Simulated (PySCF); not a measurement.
# Core-level calculation, with input and output: C3H6O2Si

- system: C3H6O2Si, SMILES O=C1COC[SiH2]1
- method: delta-SCF UKS PBE, pcX-2 on the ionised atom, pcseg-1 elsewhere, spin-free X2C (PySCF 2.14.0)

Figures and captions count atoms from 1; the log counts them from 0 in places.

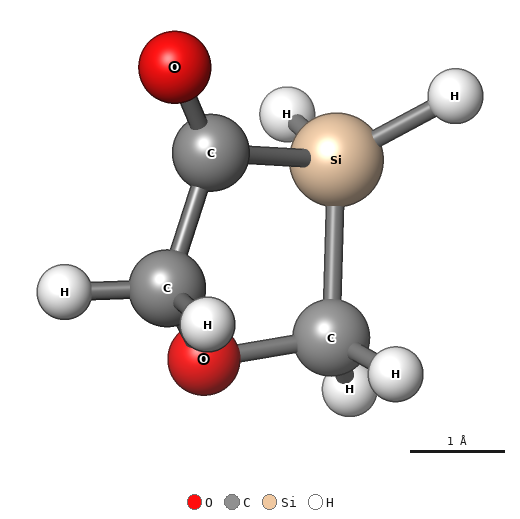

Figure 1. The structure (ball-and-stick view, seen at a tilt). Bond lengths as drawn: C–C 1.53 Å, C–H 1.10 to 1.11 Å, C–O 1.20 to 1.42 Å, C–Si 1.90 to 1.95 Å and H–Si 1.49 Å.

The input
```
{"job": {"kind": "xps", "xc": "PBE"}, "charge": 0, "multiplicity": 1}
O     -0.653758    -2.410467    -0.405007
C     -0.377310    -1.271864    -0.135405
C     -1.398271    -0.131469    -0.089902
O     -0.834534     0.987458     0.532055
C      0.468481     1.271904     0.037651
Si     1.336258    -0.412081     0.228594
H     -1.713216     0.082184    -1.135340
H     -2.290151    -0.439683     0.476432
H      0.876783     2.093466     0.641779
H      0.435215     1.612718    -1.017765
H      1.804712    -0.643772     1.624621
H      2.388246    -0.766077    -0.764968
```

The first line tells a small driver script what to run in PySCF; the rest is the geometry in Å.

Run on 1 CPU thread, shared host.

Run as:
```bash
OMP_NUM_THREADS=1 python <driver script> task.json out
```

Output
```
ground state, core basis on atom 0 (O), 149 functions
  cycle   1  E = -557.87719084  |g| = 9.55e-01
  cycle   2  E = -556.25639466  |g| = 2.79e+00
  cycle   3  E = -558.02541760  |g| = 3.31e-01
  cycle   4  E = -558.03411025  |g| = 3.05e-01
  cycle   5  E = -558.05196671  |g| = 5.68e-02
  cycle   6  E = -558.05275811  |g| = 2.22e-02
  cycle   7  E = -558.05286893  |g| = 5.22e-03
  cycle   8  E = -558.05287551  |g| = 1.25e-03
  cycle   9  E = -558.05287546  |g| = 2.56e-04
  E(ground) = -558.05320157 Eh
hole in O 1s of atom 0
  cycle   1  E = -537.47684020  |g| = 2.25e+00
[... 100 cycles left out ...]
  cycle   1  E = -553.84716082  |g| = 1.24e+00
  cycle   2  E = -552.97634465  |g| = 1.68e+00
  cycle   3  E = -553.82882690  |g| = 8.96e-01
  cycle   4  E = -554.15349527  |g| = 2.68e-01
  cycle   5  E = -554.16074581  |g| = 2.14e-01
  cycle   6  E = -554.18212956  |g| = 7.53e-02
  cycle   7  E = -554.18450227  |g| = 1.97e-02
  cycle   8  E = -554.18466469  |g| = 5.47e-03
  cycle   9  E = -554.18467858  |g| = 7.26e-04
  cycle  10  E = -554.18467896  |g| = 2.94e-04
  E(ion) = -554.18483528 Eh   <S^2> = 0.7532   hole on atom = 1.002   binding energy = 106.303 eV
  2p3/2 = 106.084 eV   2p1/2 = 106.707 eV
```

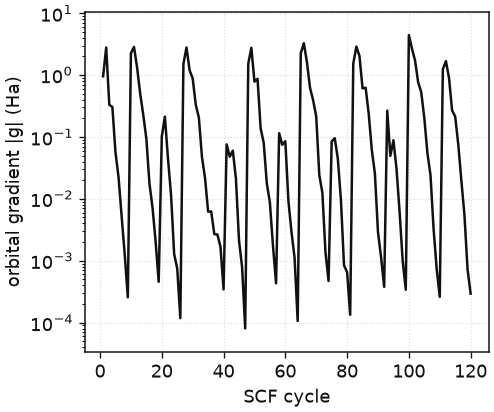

Figure 2. Convergence of the self-consistent field: orbital gradient |g| against the SCF cycle. All cycles printed in the log are drawn one after another.

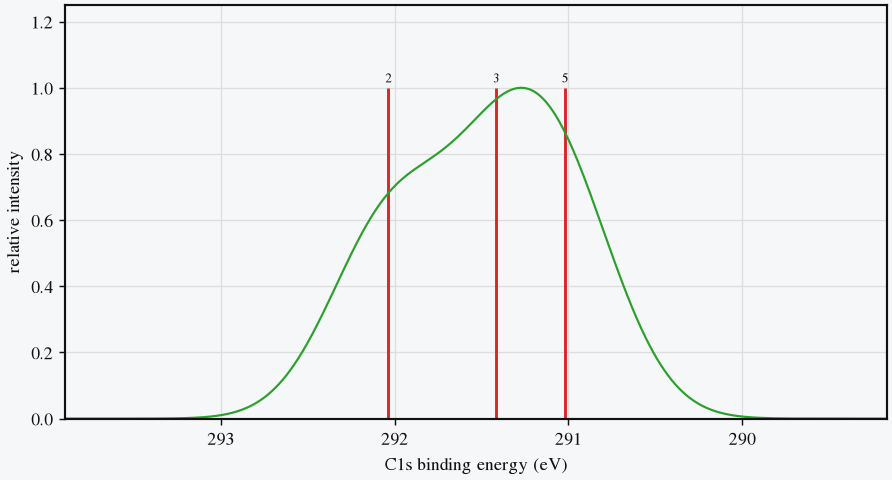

Figure 3. C1s binding energies by ΔSCF of the atoms computed, labelled by atom number, with a Gaussian envelope of 0.8 eV full width. They run from 291.02 eV (atom 5) to 292.04 eV (atom 2).

Key numbers

```json
{"quantity": "outcome", "value": "converged"}
{"quantity": "wall time", "value": "33 s"}
{"quantity": "peak memory", "value": "0.54 GiB"}
```

Hardware used: one thread of Arm Neoverse V1. The machine was shared with other jobs.
